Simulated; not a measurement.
## Electronic structure of Al$_{2}$FH$_{5}$OSi in real space

Input

```
crystal:
  periodic: [false, false, false]
  atoms:
    - {symbol: Al, position_ang: [3.501605, 1.276142, -0.157985]}
    - {symbol: Al, position_ang: [1.398671, -0.226979, 2.036668]}
    - {symbol: F, position_ang: [3.683248, 0.550139, -1.642588]}
    - {symbol: O, position_ang: [2.471495, 0.559192, 0.969856]}
    - {symbol: Si, position_ang: [-0.975998, 0.373795, 1.974061]}
    - {symbol: H, position_ang: [4.293783, 2.598410, 0.127988]}
    - {symbol: H, position_ang: [2.018492, -1.303006, 3.027107]}
    - {symbol: H, position_ang: [-1.426281, 0.911472, 3.300079]}
    - {symbol: H, position_ang: [-1.270908, 1.412268, 0.935428]}
    - {symbol: H, position_ang: [-1.825475, -0.826193, 1.678062]}
basis:
  gaussian: {orbitals: def2-TZVPD}
magnetization: {spin_polarized: false, initial_magnetization: 0}
hamiltonian: {xc: pbe0}
output: {forces: true, orbitals: {seedname: orbitals}}
```

Command:

```sh
dft run input.yaml --threads 2 --pin off --max-ram 4350MiB --events-out events.jsonl --progress --plain --runs-dir runs
```

Geometry: PBE0-D3(BJ)/def2-SVP.

Level of theory: isolated molecule in a Gaussian basis; Kohn-Sham density functional theory, functional PBE0.

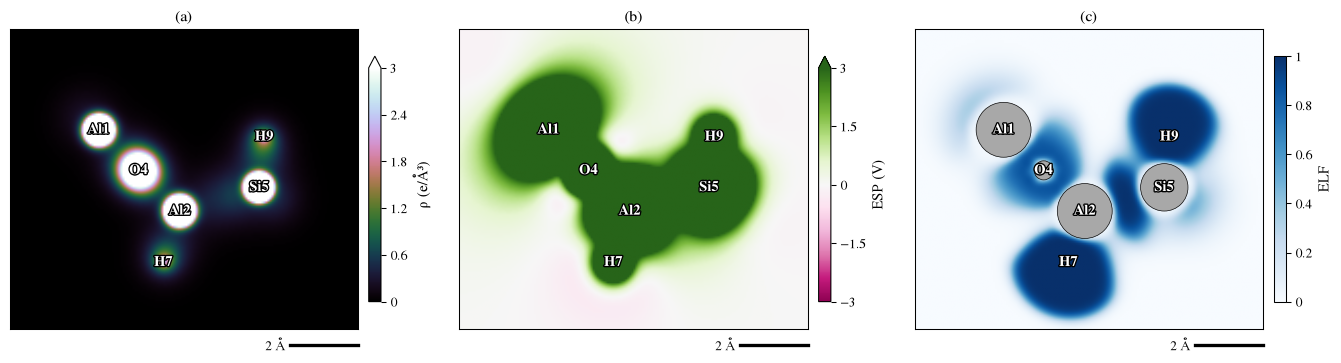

Figure 1. (a) total electron density; (b) molecular electrostatic potential; (c) electron localisation function on the plane of atoms O4, Al2 and H7. Grey discs cover the atomic cores in the ELF map.

Q: What do the fields say about this system?

A:
- The plane passes through Al, O, Si and H nuclei.
- Al–O (1.69 Å): the density is about 0.91 e/Å³ at the midpoint; the ELF peaks at about 0.85 in the valence shell of O, 0.6 Å from its nucleus, and is about 0.45 at the midpoint.
- Al–Si (2.45 Å): the density is about 0.51 e/Å³ at the midpoint; the ELF peaks at about 1 between the atoms (localised, covalent bonding).
- Si–H (1.50 Å): ρ at the midpoint is about 0.78 e/Å³; the ELF climbs to about 1 towards the hydrogen, as it does in any bond to H.
- Al–H (1.59 Å): ρ is about 0.55 e/Å³ halfway; the ELF climbs to about 1 towards the hydrogen.
- The ELF also peaks beside O4, away from the bonds: lone-pair regions.
- In this plane, outside the dense part of the molecule, the potential is most negative (−0.3 V) near H7.

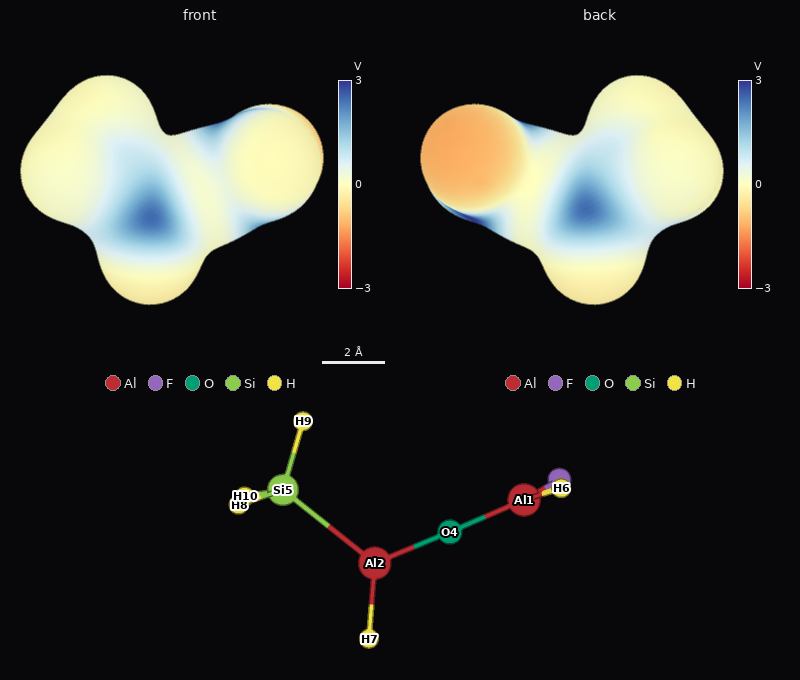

Figure 2. The molecular electrostatic potential painted on the density surface at 0.001 e/bohr³, seen from the front and from behind; the colour scale runs from red (negative) to blue (positive). The bare structure is drawn below in the same view.

Q: Which sites attract a positive test charge, and which a negative one?

A: A positive charge is drawn to the negative regions and a negative charge to the positive ones. The most negative region (about −1.2 V) lies over F3, the most positive (about +2.8 V) over Al1.

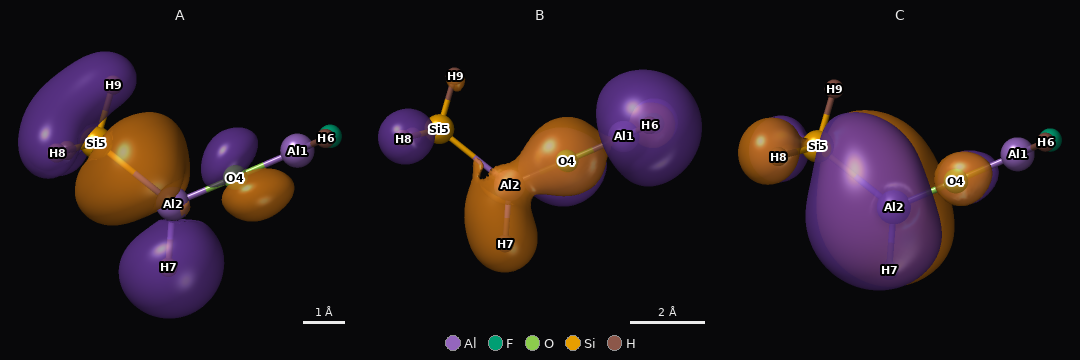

Figure 3. Three frontier orbitals at ±0.06 Å⁻³ᐟ² (orange and purple are the two phases), in no order.

Q: Which picture is the HOMO−1, the HOMO and the LUMO?

A: B is the HOMO−1 (−9.39 eV). By Hirshfeld shares it lies mainly on O4 (about 30 %), H6 (about 30 %), Al1 (about 20 %) and Al2 (about 10 %). A is the HOMO (−7.61 eV). Its weight (Hirshfeld) is mainly on Si5 (about 35 %), Al2 (about 25 %), H7 (about 15 %) and O4 (about 5 %). C is the LUMO (−1.60 eV). Its weight (Hirshfeld) is mainly on Al2 (about 65 %) and Si5 (about 20 %).

Q: What is the HOMO–LUMO gap?

A: 6.01 eV between the orbital energies.

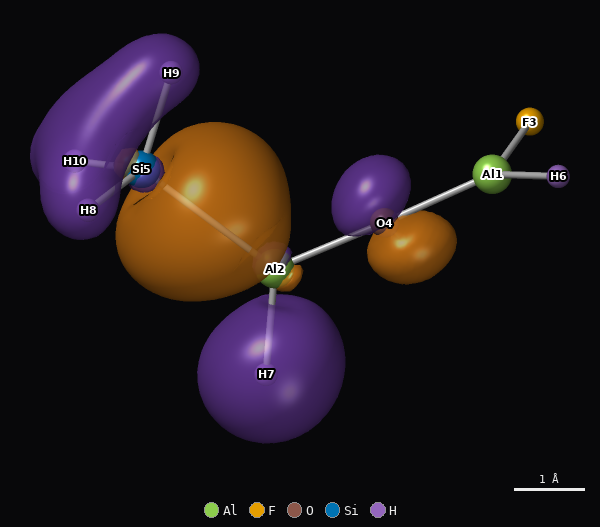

Figure 4. The HOMO at ±0.1 Å⁻³ᐟ² (orange and purple are the two phases), seen at a tilt.

Q: Where does this orbital lie, and at what energy?

A: Its weight (Hirshfeld) is mainly on Si5 (about 35 %), Al2 (about 25 %), H7 (about 15 %) and O4 (about 5 %). Its energy is −7.61 eV.

Time and hardware: the run behind this (10 atoms in its input) took 9.6 s on 2 threads of Intel Xeon Platinum 8488C (Sapphire Rapids). The host was shared, so the time is rough. The program was a development build.
